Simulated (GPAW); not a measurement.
# Collinear magnetic orders of 1 ML Cr on Ta(110), 3 substrate layers with GPAW

A self-consistent run ends on one state, which hangs on the start. Several orders of 1 ML Cr on Ta(110), 3 substrate layers are started in GPAW and their energies compared.

Main program and level: GPAW 26.7.0; PBE; plane waves with GPAW's PAW setups, scalar-relativistic.

### 1. The starting structure

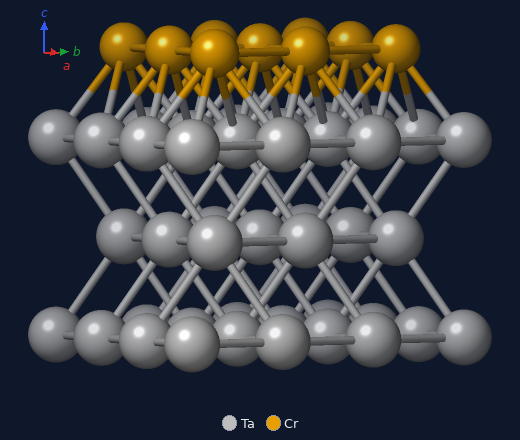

The cell as given, from the side, with the c axis up (tantalum light grey, chromium orange). 3×3×1 cells are drawn. Some periodic images of atoms are drawn too.

The cell holds 4 atoms: 3 Ta and 1 Cr. Cell: a = 2.860 Å, b = 2.860 Å, c = 20.819 Å, α = 90.0°, β = 90.0°, γ = 109.5°. pseudomorphic film on the substrate's lattice, hard-sphere layer spacings, unrelaxed, 14 A of vacuum. Vacuum lies along c.

### 2. Start 1: ferro +

Parallel moments need no larger cell; this start tests for a ferromagnetic state only.

order1.py

```python
import json
import numpy as np
from ase import Atoms
from ase.parallel import paropen, parprint
from gpaw import GPAW

atoms = Atoms(['Ta', 'Ta', 'Ta', 'Cr'],
    cell=[[1.65128, -2.335263, 0.0],
         [1.65128, 2.335263, 0.0],
         [0.0, 0.0, 20.819396]],
    scaled_positions=[[0.0, 0.0, 0.336225],
         [0.5, 0.5, 0.448393],
         [0.0, 0.0, 0.56056],
         [0.5, 0.5, 0.663775]],
    pbc=True,
    magmoms=[0.0, 0.0, 0.0, 2.5])
atoms.calc = GPAW(mode={'name': 'pw', 'ecut': 500},
    xc='PBE',
    kpts={'size': (12, 12, 1), 'gamma': True},
    occupations={'name': 'fermi-dirac', 'width': 0.05},
    convergence={'density': 1e-05, 'energy': 1e-05},
    maxiter=250,
    symmetry={'tolerance': 1e-4},
    txt='order1.txt')
e = atoms.get_potential_energy(force_consistent=True)
res = {'free_energy': e, 'energy_sigma0': atoms.get_potential_energy(), 'fermi_energy': atoms.calc.get_fermi_level()}
res['moments'] = atoms.get_magnetic_moments().tolist()
res['total'] = atoms.get_magnetic_moment()
parprint('site moments (muB):', np.round(res['moments'], 3))
parprint(f"total moment: {res['total']:.3f} muB")
parprint(f'free energy: {e:.6f} eV')
atoms.calc.write('order1.gpw')
with paropen('results.json', 'w') as f:
    json.dump(res, f)
```

Launch:

```
$ OMP_NUM_THREADS=1 mpirun -n 4 gpaw python order1.py > order1.log
```

Numbers of over 12 decimals in the logs are rounded to 6 here.

The program printed:

```text
site moments (muB): [-0.012  0.006 -0.279  2.927]
total moment: 3.121 muB
free energy: -36.165549 eV

--- order1.txt ---
Input parameters:
  mode=PW(ecut=500),
  convergence={'density': 1e-05, 'energy': 1e-05},
  kpts=MonkhorstPack(size=(12, 12, 1), gamma=True),
  maxiter=250,
  occupations=Occupations(name='fermi-dirac', width=0.05),
  symmetry=Symmetry(tolerance=0.0001),
  xc=XC(name='PBE')

Diagonalizing LCAO Hamiltonian
Converting LCAO to pw mode

           Cr

       Ta

           Ta

       Ta

Atoms  # Å, Bohr magnetons
|   | symbol |        x |        y |         z |    initial magnetic moments |
|---|--------|----------|----------|-----------|-----------------------------|
| 0 |     Ta | 0.000000 | 0.000000 |  7.000001 | ( 0.0000,  0.0000,  0.0000) |
| 1 |     Ta | 1.651280 | 0.000000 |  9.335271 | ( 0.0000,  0.0000,  0.0000) |
| 2 |     Ta | 0.000000 | 0.000000 | 11.670521 | ( 0.0000,  0.0000,  0.0000) |
| 3 |     Cr | 1.651280 | 0.000000 | 13.819395 | ( 0.0000,  0.0000,  2.5000) |

Unit cell  # Å
| periodic |        x |         y |         z |   lengths |     angles |
|----------|----------|-----------|-----------|-----------|------------|
|      yes | 1.651280 | -2.335263 |  0.000000 |  2.860101 |  90.000000 |
|      yes | 1.651280 |  2.335263 |  0.000000 |  2.860101 |  90.000000 |
|      yes | 0.000000 |  0.000000 | 20.819396 | 20.819396 | 109.471231 |

Number of symmetries: 4

BZ-sampling:
  Number of BZ points: 144
  Number of IBZ points: 43

  Monkhorst-Pack size: [12, 12, 1]
  Monkhorst-Pack shift: [0.041667, 0.041667, 0.0]

K-points  # in reciprocal-cell coordinates
|     |                                coordinates |     weight |
|-----|--------------------------------------------|------------|
|   0 | ( -0.00000000,  -0.00000000,   0.00000000) | 0.00694444 |
|   1 | (  0.08333333,  -0.08333333,   0.00000000) | 0.01388889 |
|   2 | (  0.08333333,  -0.00000000,   0.00000000) | 0.02777778 |
|   3 | (  0.08333333,   0.08333333,   0.00000000) | 0.01388889 |
|   4 | (  0.16666667,  -0.16666667,   0.00000000) | 0.01388889 |
|   5 | (  0.16666667,  -0.08333333,   0.00000000) | 0.02777778 |
|   6 | (  0.16666667,  -0.00000000,   0.00000000) | 0.02777778 |
|   7 | (  0.16666667,   0.08333333,   0.00000000) | 0.02777778 |
|   8 | (  0.16666667,   0.16666667,   0.00000000) | 0.01388889 |
|   9 | (  0.25000000,  -0.25000000,   0.00000000) | 0.01388889 |
| ... |                                            |            |
|  42 | (  0.50000000,   0.50000000,   0.00000000) | 0.00694444 |

Plane wave coefficients: 4100
Cutoff: 500.0 eV

Spin-components: 2 (collinear spins)
Bands:           33
Projectors:      24
Spin-degeneracy: 1
Datatype:        complex128

Parallelization:
  kpt:    4
  domain: 1
  band:   1

Density:
  Valence electrons: 45.0
  Components: 2
  Grid points: [ 15  15 108]
  Charge: 0.0  # |e|

Potential:
  Grid points: [ 15  15 108]

species:
  Ta:
    name:    Tantalum
    Z:       73.0
    valence: 13
    core:    60
    charge:  0.0  # [|e|]
    compensation charges:
      type: gauss
      rc: 0.42  # [Å]
      lmax: 2
    cutoffs:
      filter: 2.36  # [Å]
      core: 3.45  # [Å]
    projectors
    | kind |    occ | energy [eV] | rcut [Å] |
    |------|--------|-------------|----------|
    |   5s |  2.000 |     -72.790 |    1.365 |
    |   6s |  2.000 |      -5.429 |    1.365 |
    |   5p |  6.000 |     -39.427 |    1.349 |
    |   6p |  0.000 |      -1.396 |    1.349 |
    |   5d |  3.000 |      -3.603 |    1.307 |
    |    d |        |      23.609 |    1.307 |

    Using partial waves for Ta as LCAO basis

  Cr:
    name:    Chromium
    Z:       24.0
    valence: 6
    core:    18
    charge:  0.0  # [|e|]
    compensation charges:
      type: gauss
      rc: 0.35  # [Å]
      lmax: 2
    cutoffs:
      filter: 2.14  # [Å]
      core: 3.04  # [Å]
    projectors
    | kind |    occ | energy [eV] | rcut [Å] |
    |------|--------|-------------|----------|
    |   4s |  1.000 |      -4.007 |    1.164 |
    |   4p |  0.000 |      -0.989 |    1.217 |
    |   3d |  5.000 |      -2.913 |    1.111 |
    |    s |        |      23.205 |    1.164 |
    |    p |        |      26.223 |    1.217 |
    |    d |        |      24.299 |    1.111 |

    Using partial waves for Cr as LCAO basis

Reference energy: -1301099.701652  # eV

eigensolver:
  PPCG
  Converge bands: occupied
  niter=2

density mixing:
  MSR1-Mixer
  Pratt-step length: 0.05
  Maximum mixing coefficient: 0.75
  Old densities: 10
  SVD Regularization: 0.005
  Good broyden scale: 1.0
  Trust region scale: 1.0
  Backstep threshold: 4.0
  History deletion threshold: 6.0
  Fourier metric: weight=20.0, sigma=0.015

occupation numbers:
  Fermi-Dirac:
    width: 0.0500  # eV

poisson solver:
  ecut: 4000.0  # eV

xc functional:
  name: PBE with 2 nearest neighbor stencil

convergence criteria:
- Maximum integral of absolute [dens]ity change: 1e-05 electrons / valence electron
- Maximum [total energy] change in last 3 cyles: 1e-05 eV / valence electron
- Maximum integral of absolute [eigenst]ate change: 4e-08 eV^2 / valence electron
maximum number of iterations: 250

SCF iterations
|iter     |      energy | eigst |  dens |  magmom |
|---------|-------------|-------|-------|---------|
|iter:   1|       0s |  -42.714182 | +0.03 |       |  +2.4878|
|iter:   2|       8s |  -82.864932 | +0.60 | -0.70 |  +2.4332|
|iter:   3|      15s |  -38.136224 | -0.04 | -0.38 |  +2.4313|
|iter:   4|      22s |  -37.041834 | -0.70 | -0.93 |  +2.4271|
|iter:   5|      29s |  -37.036093 | -0.95 | -1.04 |  +2.3619|
|iter:   6|      36s |  -36.535074 | -1.74 | -0.98 |  +2.3456|
|iter:   7|      43s |  -36.309634 | -1.57 | -1.06 |  +2.2884|
|iter:   8|      50s |  -36.045736 | -1.97 | -1.19 |  +2.2451|
|iter:   9|      58s |  -36.385106 | -1.99 | -1.37 |  +2.2091|
|iter:  10|      65s |  -36.265024 | -1.74 | -1.22 |  +2.1559|
[... 21 iterations left out ...]
|iter:  32|     222s |  -36.146022c| -5.15 | -3.19 |  +3.1242|
|iter:  33|     229s |  -36.146039c| -5.40 | -3.15 |  +3.1235|
|iter:  34|     236s |  -36.146028c| -6.19 | -3.52 |  +3.1245|
|iter:  35|     243s |  -36.146033c| -6.61 | -3.78 |  +3.1238|
|iter:  36|     251s |  -36.146056c| -6.90 | -4.03 |  +3.1226|
|iter:  37|     258s |  -36.146036c| -7.04 | -3.70 |  +3.1224|
|iter:  38|     265s |  -36.146040c| -7.58c| -4.26 |  +3.1219|
|iter:  39|     268s |  -36.146041c| -7.72c| -4.72 |  +3.1215|
|iter:  40|     272s |  -36.146041c| -7.97c| -4.85 |  +3.1215|
|iter:  41|     275s |  -36.146041c| -8.42c| -5.11c|  +3.1213|

Converged in 41 steps
Energy contributions relative to reference atoms: (reference = -1301099.701652)

Energy contributions:
  Kinetic:           4.698746
  Coulomb:         -11.037983
  Zero:             -0.686798
  External:          0.000000
  Xc:              -29.100498
  Entropy:          -0.039016
  Spinorbit:         0.000000
  ----------------------------
  Free energy:     -36.165549
  Extrapolated:    -36.146041

dipole moment: (-23.733310, 0.000000, 0.114750)  # |e|*Ang

Total magnetic moment: (0.000000, 0.000000, 3.121320)

Local magnetic moments
|        x |        y |         z |
|----------|----------|-----------|
| 0.000000 | 0.000000 | -0.011524 |  # Ta   0
| 0.000000 | 0.000000 |  0.006243 |  # Ta   1
| 0.000000 | 0.000000 | -0.278841 |  # Ta   2
| 0.000000 | 0.000000 |  2.926652 |  # Cr   3

Fermi level: 2.584
Eigenvalues  # (at kpt = [-0.000, -0.000, 0.000])
| band index |      eig [eV] | occ [0-1] |      eig [eV] | occ [0-1] |
|------------|---------------|-----------|---------------|-----------|
|          0 |       -64.812 |     1.000 |       -64.817 |     1.000 |
|        ... |               |           |               |           |
|         14 |        -2.231 |     1.000 |        -2.129 |     1.000 |
|         15 |        -1.729 |     1.000 |        -0.980 |     1.000 |
|         16 |         0.494 |     1.000 |         1.080 |     1.000 |
|         17 |         1.057 |     1.000 |         1.672 |     1.000 |
|         18 |         1.264 |     1.000 |         2.147 |     1.000 |
|         19 |         1.632 |     1.000 |         2.630 |     0.287 |
|         20 |         1.896 |     1.000 |         2.830 |     0.007 |
|         21 |         2.019 |     1.000 |         2.979 |     0.000 |
|         22 |         2.226 |     0.999 |         3.451 |     0.000 |
|         23 |         2.258 |     0.999 |         3.532 |     0.000 |
|         24 |         2.762 |     0.028 |         3.550 |     0.000 |
|         25 |         2.859 |     0.004 |         3.945 |     0.000 |
|         26 |         3.241 |     0.000 |         4.656 |     0.000 |
|         27 |         3.490 |     0.000 |         4.941 |     0.000 |
|         28 |         4.043 |     0.000 |         5.155 |     0.000 |
|        ... |               |           |               |           |
|         32 |         6.303 |     0.000 |         6.552 |     0.000 |

No gap
No difference between direct/indirect transitions
```

Elapsed: 4.8 min, on 4 MPI ranks of Arm Neoverse N1, shared host; peak memory 1.1 GiB; 19 min of CPU time.

Spin moment in the augmentation sphere by atom:

| atom | spin moment in the augmentation sphere (μB) |
| --- | --- |
| Ta1 | -0.01 |
| Ta2 | 0.01 |
| Ta3 | -0.28 |
| Cr4 | 2.93 |

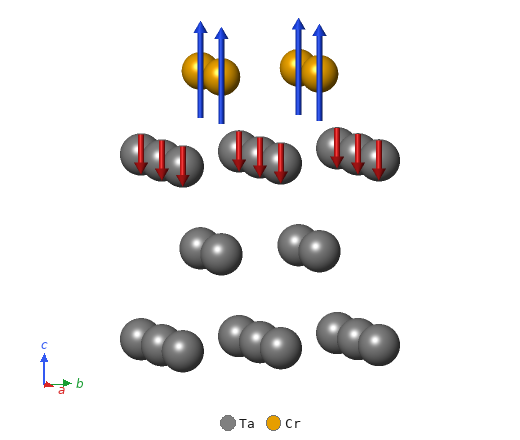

Spin moment in the augmentation sphere as arrows, the longest 2.93 μB. Up and down stand for the sign. Arrows give size and sign along the axis of quantisation, drawn up and down the page. Each arrow also spans its atom, so small moments look longer than they are. The two directions have two colours. 2×2×1 cells are drawn. Some periodic images of atoms are drawn too.

This step gave:

```
magnetization : 3.121 μB
final state   : ferromagnetic
```

After 41 cycles the largest moment stands at 2.93 μB.

(Continued in part 2 of 2.)

[Logs and program files are shortened in this print: banners, set-up blocks, solver, clock and traceback lines can be left out without a mark of their own.]

[Logs are printed without paths, hosts, clocks, repeated set-up lines and the standing remarks that a program may print on its own settings, such as how far it seeks lower states.]

[Hosts, paths, dates, database ids (printed as entryN), source tags and the programs' standing remarks are cut or masked in the printed files.]

[Where a cell is said to come from a database of computed structures, the database is the Materials Project.]
